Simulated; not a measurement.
# CH₄AlCl: a changed input and its effect

System: CH₄AlCl, SMILES [CH3][AlH][Cl].
Method of run A: RKS PBE0-D4/def2-SVP.

The geometry comes from this level: PBE0-D4/def2-TZVP. Text and figures count atoms from 1; the logs count them from 0 in places.

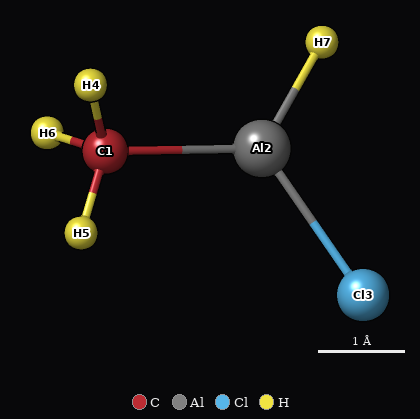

Fig. 1: The structure as given in the input (ball-and-stick view, seen at a tilt; atoms are numbered from 1 in the order of the input). Sticks mark near contacts.

### Input, run A
```yaml
crystal:
  periodic: [false, false, false]
  atoms:
    - {symbol: C, position_ang: [-0.712193, 0.523037, -0.285539]}
    - {symbol: Al, position_ang: [0.857129, -0.506653, 0.197563]}
    - {symbol: Cl, position_ang: [0.695712, -2.008132, 1.663909]}
    - {symbol: H, position_ang: [-0.538844, 1.590278, -0.112359]}
    - {symbol: H, position_ang: [-1.598412, 0.225680, 0.277738]}
    - {symbol: H, position_ang: [-0.932144, 0.413779, -1.352526]}
    - {symbol: H, position_ang: [2.289851, -0.305990, -0.434588]}
basis:
  gaussian: {orbitals: def2-SVP}
hamiltonian: {xc: pbe0, dispersion: d4}
output: {orbitals: {seedname: orbitals}}
```

Hardware: 2 CPU threads, shared host.

### Output (run A)
```
Functional definition: PBE0
  parameter a = 0.25
  parameter kappa = 0.804
  parameter beta = 0.06672455060314922
  exchange = (1 - a)*pbe_x(kappa = kappa, mu = beta*pi^2/3) + a*exact_x
  correlation = pbe_c(beta = beta)
671 factors; integrals over basis functions are off by at most 1.2e-3 eV
mean field evaluation 1: about -20203.4505 eV, gradient 4.4e1 eV
mean field evaluation 2: about -20201.6703 eV, gradient 4.8e1 eV
mean field evaluation 4: about -20208.2109 eV, gradient 1.2e0 eV
mean field evaluation 8: about -20208.3102 eV, gradient 4.5e-2 eV
mean field -20208.31023524 eV, -742.6417034606 hartree, gradient 2.6e-5 eV, S^2 0.000000; 0 other end points of the search recorded, 0 dependent functions left out
reference -20208.31026169 eV, -742.6417044325 hartree; 20, 20 occupied and 50, 50 virtual orbitals, 671 factors
Total energy: -20208.40479705 eV, -742.6451785429 hartree
```

The input of run B differs as follows (lines with − go, lines with + come):
```diff
-hamiltonian: {xc: pbe0, dispersion: d4}
+hamiltonian: {xc: {name: wB97M-V}}
```

What does this change do to the results?

The total energies belong to different models, so their difference says nothing on which is more stable or more accurate. The HOMO goes from −8.13 to −10.30 eV. The LUMO goes from −1.04 to 0.68 eV.

### Output (run B)
```
Functional definition: wB97M-V
  parameter omega = 0.3/bohr
  parameter cx = 0.15
  parameter cx01 = 1.007
  parameter cx10 = 0.259
  parameter css00 = 0.443
  parameter css04 = -1.437
  parameter css10 = -4.535
  parameter css20 = -3.390
  parameter css43 = 4.278
  parameter cos00 = 1.000
  parameter cos10 = 1.358
  parameter cos20 = 2.924
  parameter cos21 = -8.812
  parameter cos60 = -1.390
  parameter cos61 = 9.142
  parameter b = 6.0
  parameter c = 0.01
  gx(w, u) = 1 - cx + cx01*u + cx10*w
  gss(w, u) = css00 + css04*u^4 + css10*w + css20*w^2 + css43*w^4*u^3
  gos(w, u) = cos00 + cos10*w + (cos20 + cos21*u)*w^2 + (cos60 + cos61*u)*w^6
  exchange = spin_sum(e_x_unif_sr(omega)*gx(b97_w, b97_u_x)) + cx*exact_x_sr(omega) + exact_x_lr(omega)
  correlation = spin_sum(e_c_pw_mod_same_spin*gss(b97_w, b97_u_same))
      + integral(e_c_pw_mod_opposite_spin*gos(b97_w_opposite, b97_u_opposite)) + vv10(b, c)
671 factors; integrals over basis functions are off by at most 1.2e-3 eV
206 factors; integrals over basis functions are off by at most 9.6e-6 eV
mean field evaluation 1: about -20212.1910 eV, gradient 3.4e1 eV
mean field evaluation 2: about -20213.4930 eV, gradient 2.5e1 eV
mean field evaluation 4: about -20215.0245 eV, gradient 6.7e-1 eV
mean field evaluation 8: about -20215.0852 eV, gradient 7.8e-3 eV
mean field -20215.08524719 eV, -742.8906805574 hartree, gradient 7.3e-5 eV, S^2 0.000000; 0 other end points of the search recorded, 0 dependent functions left out
reference -20215.08528839 eV, -742.8906820715 hartree; 20, 20 occupied and 50, 50 virtual orbitals, 671 factors
Total energy: -20215.08528839 eV, -742.8906820715 hartree
```

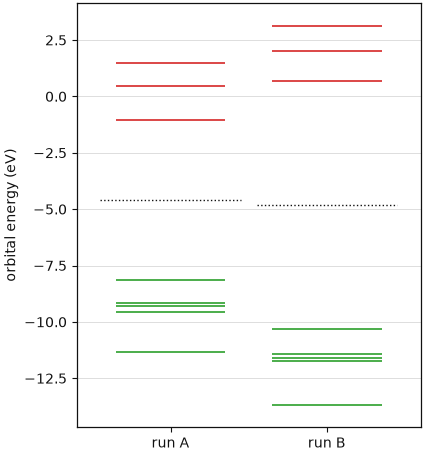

Fig. 2: The five highest filled and three lowest empty orbital energies of the two runs; the dotted lines part filled from empty levels. The HOMO–LUMO gap is 7.09 eV in run A and 10.97 eV in run B.

### The two runs side by side

```csv
quantity,run A,run B
outcome,converged,converged
total energy (hartree),−742.645179,−742.890682
HOMO (eV),−8.13,−10.30
LUMO (eV),−1.04,0.68
basis functions,70,70
wall time (shared host),1 s,3.6 s
```
